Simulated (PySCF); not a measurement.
**Run report: C2H7BFN, geometry relaxation**

System: C2H7BFN.
Method: PBE0-D3(BJ)/def2-SVP geometry optimisation, gas phase (PySCF 2.14.0).

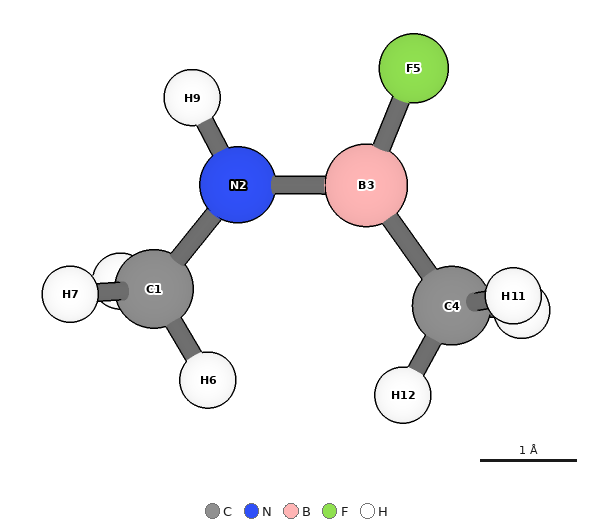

Figure 1. The starting structure (ball-and-stick view, seen at a tilt; atoms are numbered from 1 in the order of the input).

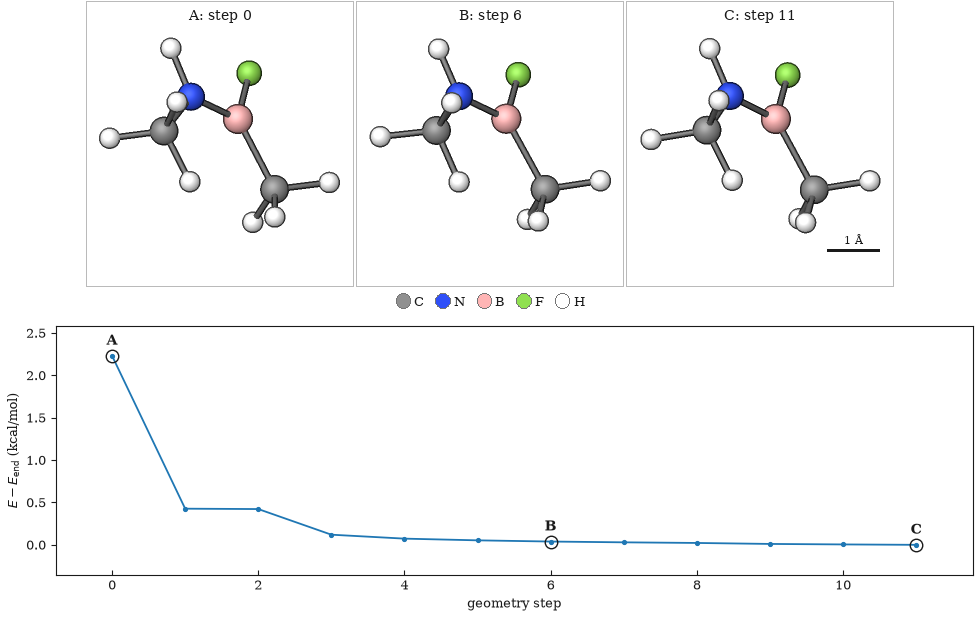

Figure 2. Frames of the relaxation (ball-and-stick view, seen at a tilt) above the curves, on which the letters mark them (steps are counted from 0).

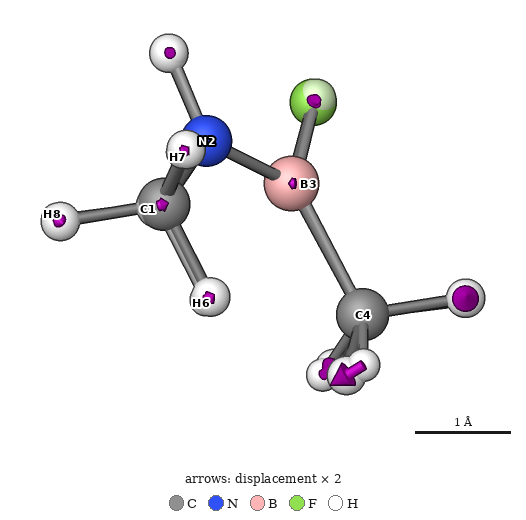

Figure 3. Start (faint) and end (solid) with the displacements as pink arrows, magnified 2 times (ball-and-stick view, seen at a tilt). The two geometries are laid on each other by the best rigid fit. The energy falls by 2.23 kcal/mol in 11 geometry steps. Largest force component: 1.6 eV/Å at the start, 0.019 eV/Å at the end. The atom that moves furthest after the best rigid fit is H12 (0.22 Å). By element the largest moves are H 0.22 Å, F 0.07 Å, C 0.06 Å, B 0.04 Å, N 0.02 Å. Distances before and after: C1–H8 1.070 → 1.104 Å, B3–C4 1.547 → 1.571 Å, C4–H11 1.123 → 1.102 Å, C1–H6 1.112 → 1.098 Å. Among the angles that change: C1–N2–H9 111.8° → 114.7°, C4–B3–F5 120.5° → 117.7°, H10–C4–H11 103.4° → 106.1°. (Atoms are counted from 1 in the order of the input.)

The input and output of the run follow.

## Input file
```
{"job": {"xc": "PBE0", "basis": "def2-SVP", "d3": "d3bj", "grid": 1, "shake": 0.01, "kind": "geom"}, "charge": 0, "multiplicity": 1}
C      1.631520     0.219650    -0.386310
N      0.749460    -0.144050     0.703760
B     -0.644870    -0.267770     0.749340
C     -1.614220    -0.004450    -0.427780
F     -1.114480    -0.668250     1.940980
H      1.000330     0.468430    -1.267190
H      2.201580     1.133720    -0.135050
H      2.320880    -0.555790    -0.646260
H      1.270660    -0.340550     1.568430
H     -2.006030    -0.955080    -0.818320
H     -2.532430     0.520810    -0.050330
H     -1.222700     0.565050    -1.240280
```

The first line tells a small driver script what to run in PySCF; the rest is the geometry in Å.

Launch command:
```bash
OMP_NUM_THREADS=1 python <driver script> task.json out
```

## Log
```
step   0  E = -259.50237583  max force = 0.031623
step   1  E = -259.50525190  max force = 0.008875
step   2  E = -259.50525903  max force = 0.005107
step   3  E = -259.50574117  max force = 0.002761
step   4  E = -259.50581533  max force = 0.001005
step   5  E = -259.50584741  max force = 0.000576
step   6  E = -259.50587000  max force = 0.001183
step   7  E = -259.50588480  max force = 0.000794
step   8  E = -259.50589657  max force = 0.000736
step   9  E = -259.50591507  max force = 0.000932
step  10  E = -259.50592424  max force = 0.000798
step  11  E = -259.50593180  max force = 0.000377
optimisation converged
```

## Trajectory as extended XYZ (Å, eV, eV/Å), 12 frames, from step=0 to step=11
```
12
Properties=species:S:1:pos:R:3:forces:R:3 step=0 energy=-7061.41932
C     1.6315    0.2197   -0.3863   -1.6121   1.2936   0.2259
N     0.7495   -0.1441    0.7038    1.0050  -0.0996   0.2463
B    -0.6449   -0.2678    0.7493    0.8081  -0.0403   0.2288
C    -1.6142   -0.0044   -0.4278   -1.6261  -0.1508   0.8210
F    -1.1145   -0.6683    1.9410   -0.3934  -0.0824   0.2565
H     1.0003    0.4684   -1.2672    0.4172  -0.1707   0.1907
H     2.2016    1.1337   -0.1351    0.0613  -0.1020  -0.0945
H     2.3209   -0.5558   -0.6463    0.7022  -0.8914  -0.3096
H     1.2707   -0.3406    1.5684   -0.5170   0.0323  -0.3883
H    -2.0060   -0.9551   -0.8183    0.0824  -0.1492  -0.1014
H    -2.5324    0.5208   -0.0503    0.5807  -0.2047  -0.1699
H    -1.2227    0.5651   -1.2403    0.4918   0.5652  -0.9055
12
Properties=species:S:1:pos:R:3:forces:R:3 step=1 energy=-7061.49758
C     1.5101    0.1290   -0.6313    0.4564  -0.2131  -0.0645
N     0.8651   -0.2502    0.5927   -0.2855  -0.0292  -0.1725
B    -0.5103   -0.2772    0.8536   -0.1849  -0.0398  -0.0123
C    -1.6487    0.1639   -0.1442    0.3315  -0.0239  -0.1804
F    -0.8941   -0.7186    2.0712    0.1316   0.0086  -0.0401
H     0.7633    0.3278   -1.4075   -0.0041   0.0004  -0.0613
H     2.1282    1.0371   -0.5170   -0.0208   0.0337  -0.0083
H     2.1873   -0.6734   -1.0025   -0.2499   0.2136   0.0380
H     1.4887   -0.5921    1.3083    0.1024  -0.0271   0.2464
H    -2.2570   -0.7067   -0.4534    0.0624   0.1199   0.0642
H    -2.3134    0.8573    0.3823   -0.2275   0.0939   0.0775
H    -1.2825    0.6766   -1.0512   -0.1115  -0.1371   0.1133
12
Properties=species:S:1:pos:R:3:forces:R:3 step=2 energy=-7061.49778
C     1.5841    0.1231   -0.6382   -0.1366   0.0219  -0.0179
N     0.8449   -0.2426    0.5413    0.2626  -0.1198   0.0122
B    -0.5272   -0.2654    0.8195   -0.1123   0.0659  -0.0972
C    -1.7110    0.1676   -0.1232    0.1691   0.1115  -0.0275
F    -0.8592   -0.7101    2.0495    0.0136  -0.0434   0.0698
H     0.8969    0.3431   -1.4643   -0.0453   0.0296  -0.0473
H     2.2132    1.0178   -0.4816   -0.0337  -0.0022   0.0196
H     2.2532   -0.6893   -0.9740   -0.0716   0.0065   0.0190
H     1.4414   -0.5817    1.2890   -0.0533   0.0214   0.0980
H    -2.3168   -0.7110   -0.3967   -0.0139  -0.0265   0.0142
H    -2.3785    0.8498    0.4298    0.0059  -0.0401  -0.0188
H    -1.4043    0.6724   -1.0500    0.0154  -0.0247  -0.0241
12
Properties=species:S:1:pos:R:3:forces:R:3 step=3 energy=-7061.51090
C     1.5476    0.1238   -0.6354   -0.0346   0.0386   0.0263
N     0.8531   -0.2522    0.5671    0.1420  -0.1040  -0.0111
B    -0.5197   -0.2714    0.8372   -0.0645   0.0456  -0.0240
C    -1.6740    0.1698   -0.1348    0.0496   0.0996   0.0452
F    -0.8696   -0.7129    2.0639    0.0029  -0.0176   0.0120
H     0.8298    0.3385   -1.4382   -0.0120   0.0116   0.0107
H     2.1707    1.0255   -0.4971   -0.0148  -0.0028   0.0066
H     2.2113   -0.6799   -0.9954   -0.0142  -0.0300  -0.0076
H     1.4588   -0.5888    1.3103   -0.0497   0.0560  -0.0078
H    -2.2797   -0.7049   -0.4191   -0.0312  -0.0350   0.0032
H    -2.3512    0.8591    0.3984    0.0152  -0.0478  -0.0319
H    -1.3405    0.6669   -1.0557    0.0115  -0.0141  -0.0217
12
Properties=species:S:1:pos:R:3:forces:R:3 step=4 energy=-7061.51292
C     1.5379    0.1232   -0.6316    0.0039   0.0230   0.0130
N     0.8569   -0.2600    0.5748   -0.0006  -0.0517  -0.0340
B    -0.5173   -0.2692    0.8415   -0.0073   0.0044   0.0138
C    -1.6614    0.1720   -0.1406    0.0088   0.0263   0.0100
F    -0.8742   -0.7069    2.0677   -0.0063  -0.0043   0.0015
H     0.8082    0.3482   -1.4204    0.0047   0.0096   0.0032
H     2.1645    1.0223   -0.4937    0.0049  -0.0070   0.0014
H     2.1910   -0.6814   -1.0088    0.0020  -0.0155  -0.0106
H     1.4623   -0.5926    1.3182   -0.0028   0.0346   0.0124
H    -2.2707   -0.7039   -0.4191   -0.0033  -0.0091   0.0060
H    -2.3413    0.8667    0.3787   -0.0027  -0.0026  -0.0067
H    -1.3192    0.6552   -1.0657   -0.0013  -0.0077  -0.0099
12
Properties=species:S:1:pos:R:3:forces:R:3 step=5 energy=-7061.51379
C     1.5390    0.1220   -0.6289   -0.0079   0.0137   0.0089
N     0.8553   -0.2665    0.5742   -0.0296  -0.0254  -0.0084
B    -0.5192   -0.2664    0.8425    0.0237  -0.0019   0.0006
C    -1.6591    0.1732   -0.1441   -0.0265  -0.0080   0.0042
F    -0.8780   -0.6981    2.0703   -0.0047   0.0023  -0.0118
H     0.8103    0.3640   -1.4138    0.0049   0.0062   0.0057
H     2.1743    1.0133   -0.4823    0.0120  -0.0100   0.0025
H     2.1818   -0.6859   -1.0169    0.0092  -0.0105  -0.0070
H     1.4580   -0.5942    1.3217    0.0139   0.0231   0.0077
H    -2.2724   -0.7042   -0.4105    0.0029  -0.0005   0.0032
H    -2.3382    0.8755    0.3652    0.0020   0.0116  -0.0021
H    -1.3151    0.6407   -1.0765    0.0001  -0.0004  -0.0035
12
Properties=species:S:1:pos:R:3:forces:R:3 step=6 energy=-7061.51440
C     1.5461    0.1184   -0.6214    0.0053  -0.0102  -0.0067
N     0.8531   -0.2779    0.5732   -0.0608   0.0356  -0.0073
B    -0.5225   -0.2598    0.8369    0.0367  -0.0278   0.0274
C    -1.6618    0.1748   -0.1522   -0.0241  -0.0406  -0.0238
F    -0.8857   -0.6788    2.0677   -0.0173  -0.0022   0.0030
H     0.8236    0.3952   -1.4004    0.0007   0.0017   0.0047
H     2.2016    0.9913   -0.4555    0.0162  -0.0084   0.0007
H     2.1696   -0.6965   -1.0275    0.0070   0.0043  -0.0022
H     1.4497   -0.5959    1.3298    0.0123   0.0055  -0.0030
H    -2.2841   -0.7046   -0.3926    0.0117   0.0126   0.0011
H    -2.3340    0.8938    0.3423    0.0125   0.0222   0.0065
H    -1.3191    0.6136   -1.0990   -0.0003   0.0074  -0.0003
12
Properties=species:S:1:pos:R:3:forces:R:3 step=7 energy=-7061.51481
C     1.5489    0.1165   -0.6172   -0.0051  -0.0178  -0.0167
N     0.8482   -0.2802    0.5728   -0.0146   0.0340   0.0408
B    -0.5269   -0.2590    0.8375    0.0148  -0.0161  -0.0220
C    -1.6616    0.1743   -0.1578   -0.0225  -0.0357  -0.0113
F    -0.8948   -0.6724    2.0690    0.0065   0.0024  -0.0159
H     0.8316    0.4098   -1.3948    0.0012   0.0022  -0.0015
H     2.2163    0.9786   -0.4425    0.0062  -0.0052   0.0045
H     2.1636   -0.7027   -1.0293   -0.0064   0.0076   0.0045
H     1.4436   -0.5935    1.3322    0.0132  -0.0068   0.0074
H    -2.2897   -0.7033   -0.3890    0.0029   0.0154  -0.0004
H    -2.3275    0.9044    0.3290    0.0024   0.0182   0.0039
H    -1.3149    0.6009   -1.1088    0.0013   0.0017   0.0067
12
Properties=species:S:1:pos:R:3:forces:R:3 step=8 energy=-7061.51513
C     1.5519    0.1143   -0.6123   -0.0023  -0.0165  -0.0094
N     0.8458   -0.2799    0.5756    0.0172   0.0378   0.0305
B    -0.5300   -0.2588    0.8346   -0.0081  -0.0132  -0.0221
C    -1.6628    0.1740   -0.1637   -0.0008  -0.0098  -0.0017
F    -0.9024   -0.6697    2.0654    0.0066  -0.0021  -0.0062
H     0.8390    0.4175   -1.3902   -0.0001   0.0020   0.0004
H     2.2279    0.9687   -0.4328   -0.0015  -0.0019   0.0040
H     2.1602   -0.7086   -1.0264   -0.0084   0.0013   0.0029
H     1.4393   -0.5904    1.3380   -0.0012  -0.0076   0.0008
H    -2.2964   -0.7003   -0.3901   -0.0062   0.0071  -0.0004
H    -2.3223    0.9126    0.3196    0.0027   0.0044  -0.0008
H    -1.3135    0.5941   -1.1167    0.0021  -0.0014   0.0020
12
Properties=species:S:1:pos:R:3:forces:R:3 step=9 energy=-7061.51563
C     1.5580    0.1089   -0.5992    0.0042  -0.0118   0.0032
N     0.8405   -0.2760    0.5852    0.0479   0.0358   0.0069
B    -0.5377   -0.2588    0.8280   -0.0390  -0.0097  -0.0149
C    -1.6630    0.1739   -0.1797    0.0353   0.0311   0.0104
F    -0.9219   -0.6665    2.0559    0.0048  -0.0075   0.0100
H     0.8543    0.4327   -1.3769   -0.0012   0.0025  -0.0009
H     2.2528    0.9462   -0.4116   -0.0095   0.0039   0.0001
H     2.1499   -0.7242   -1.0164   -0.0070  -0.0067  -0.0021
H     1.4281   -0.5828    1.3539   -0.0185  -0.0103  -0.0026
H    -2.3112   -0.6909   -0.3973   -0.0145  -0.0059   0.0020
H    -2.3082    0.9315    0.2947   -0.0037  -0.0128  -0.0059
H    -1.3049    0.5796   -1.1356    0.0011  -0.0086  -0.0060
12
Properties=species:S:1:pos:R:3:forces:R:3 step=10 energy=-7061.51588
C     1.5614    0.1057   -0.5907    0.0012  -0.0067   0.0080
N     0.8374   -0.2721    0.5922    0.0410   0.0270  -0.0035
B    -0.5426   -0.2581    0.8248   -0.0322  -0.0056  -0.0078
C    -1.6615    0.1747   -0.1899    0.0316   0.0366   0.0127
F    -0.9339   -0.6652    2.0507    0.0014  -0.0069   0.0113
H     0.8628    0.4418   -1.3679   -0.0008   0.0012   0.0000
H     2.2671    0.9328   -0.3996   -0.0081   0.0037  -0.0012
H     2.1418   -0.7343   -1.0101   -0.0023  -0.0078  -0.0026
H     1.4198   -0.5797    1.3645   -0.0172  -0.0087  -0.0051
H    -2.3186   -0.6845   -0.4018   -0.0119  -0.0097   0.0028
H    -2.2999    0.9431    0.2769   -0.0036  -0.0142  -0.0074
H    -1.2972    0.5695   -1.1480    0.0007  -0.0089  -0.0073
12
Properties=species:S:1:pos:R:3:forces:R:3 step=11 energy=-7061.51609
C     1.5647    0.1024   -0.5814   -0.0019  -0.0013   0.0053
N     0.8343   -0.2668    0.5999    0.0090   0.0098  -0.0052
B    -0.5479   -0.2558    0.8223   -0.0063  -0.0008   0.0010
C    -1.6588    0.1765   -0.2005    0.0092   0.0194   0.0063
F    -0.9463   -0.6629    2.0461   -0.0018  -0.0024   0.0049
H     0.8716    0.4519   -1.3578    0.0000  -0.0012  -0.0001
H     2.2818    0.9186   -0.3876   -0.0016   0.0016  -0.0021
H     2.1318   -0.7454   -1.0036    0.0026  -0.0031  -0.0007
H     1.4101   -0.5787    1.3752   -0.0053  -0.0049  -0.0034
H    -2.3247   -0.6782   -0.4047   -0.0019  -0.0067   0.0031
H    -2.2920    0.9556    0.2551   -0.0019  -0.0050  -0.0049
H    -1.2878    0.5562   -1.1621   -0.0002  -0.0055  -0.0041
```

## Results in brief

```csv
quantity,value
outcome,converged
total energy,−259.505932 hartree
dipole moment,2.18 D
point group,C1
hardware,"1 CPU thread, shared host"
wall time,43 s
peak memory,0.43 GiB
```

Hardware used: one thread of Arm Neoverse V1. The machine was shared with other jobs.
